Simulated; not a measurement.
**C₂FLiMg (SMILES [Li][C]#[C][Mg][F]): density, localisation and related maps**

```xyz
5

C     0.0000    0.0000   -1.5313
C     0.0000    0.0000   -0.2739
F     0.0000    0.0000    3.5056
Li    0.0000    0.0000   -3.4250
Mg    0.0000    0.0000    1.7246
```

Geometry: PBE-D3(BJ)/def2-SVP.

Computed with an electronic-structure code, isolated molecule in a Gaussian basis; Kohn-Sham density functional theory, functional PBE0.

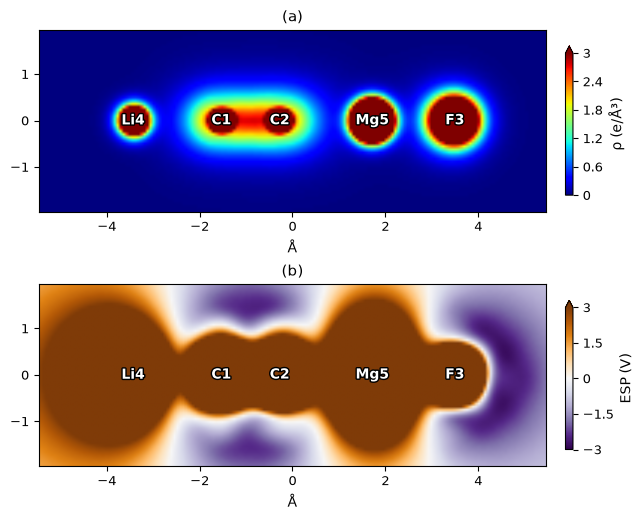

Figure 1. (a) electron density; (b) molecular electrostatic potential on a plane that holds the molecular axis.

Question: Describe what can be read from this map.

Answer:
- The section cuts through C, F, Li and Mg sites.
- C–C (1.26 Å): the density is about 2.8 e/Å³ at the midpoint.
- Mg–F (1.78 Å): the density is about 0.58 e/Å³ at the midpoint.
- C–Li (1.89 Å): ρ is about 0.56 e/Å³ halfway.
- C–Mg (2.00 Å): the density is about 0.53 e/Å³ at the midpoint.
- In this plane, outside the dense part of the molecule, the potential is most negative (−2.8 V) near F3.

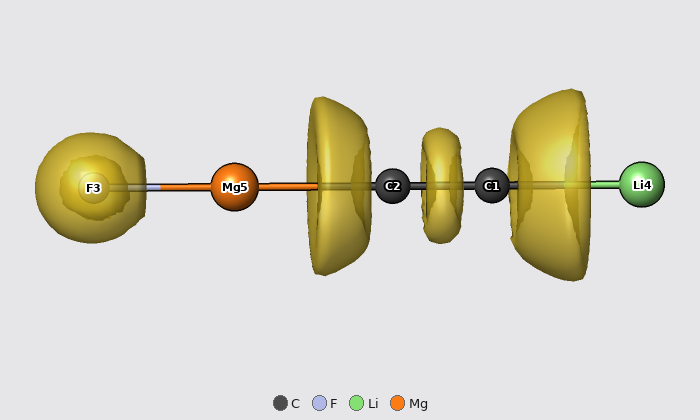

Figure 2. Isosurface of the ELF at 0.8 (yellow), seen from one side. Core shells and regions of very low density are left out.

Question: Identify the bonds, lone pairs and shells in this picture.

Answer: The ELF exceeds this value in one region between bonded C–C atoms (shared pairs), one lobe of the valence shell of C pointing towards Li, one lobe of the valence shell of C pointing towards Mg and one region wrapped around F (its valence shell). Along the contacts the grid gives the following. C–C (1.26 Å): the ELF peaks at about 0.85 between the atoms; a short, multiple covalent bond. Mg–F (1.78 Å): the ELF peaks at about 0.85 in the valence shell of F, 0.6 Å from its nucleus, and is about 0.20 at the midpoint; a largely ionic contact.

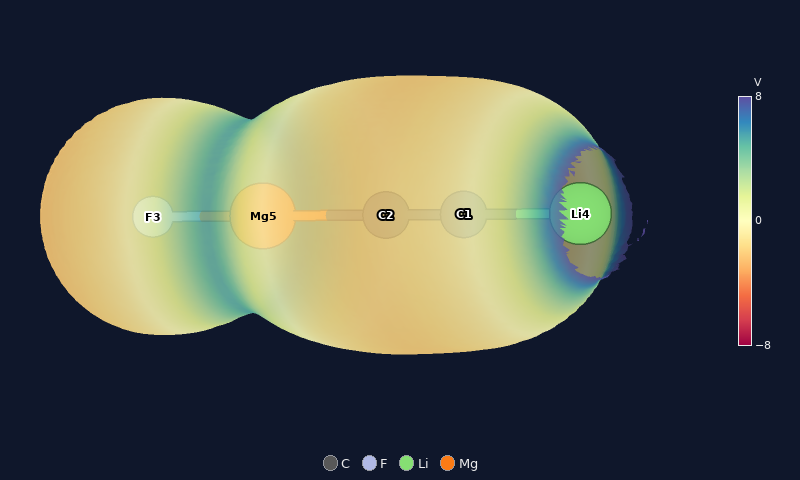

Figure 3. The molecular electrostatic potential painted on the density surface at 0.002 e/bohr³, seen at a tilt; red is negative and blue positive.

Question: Where is the surface potential most negative and most positive?

Answer: The most negative region (about −2.4 V, or −55 kcal/mol for a unit charge) lies over F3, the most positive (about +7.6 V, or +175 kcal/mol for a unit charge) over Li4.

Question: How polar is the molecule by this calculation?

Answer: Its dipole moment is 8.44 D.

The run behind this (5 atoms in its input) took 16 s on one thread of AMD EPYC (Zen 3). Command: `dft run input.yaml --threads 1 --pin off --max-ram 2610MiB --events-out events.jsonl --progress --plain --runs-dir runs`. The host was shared with other jobs. The program was a development build.
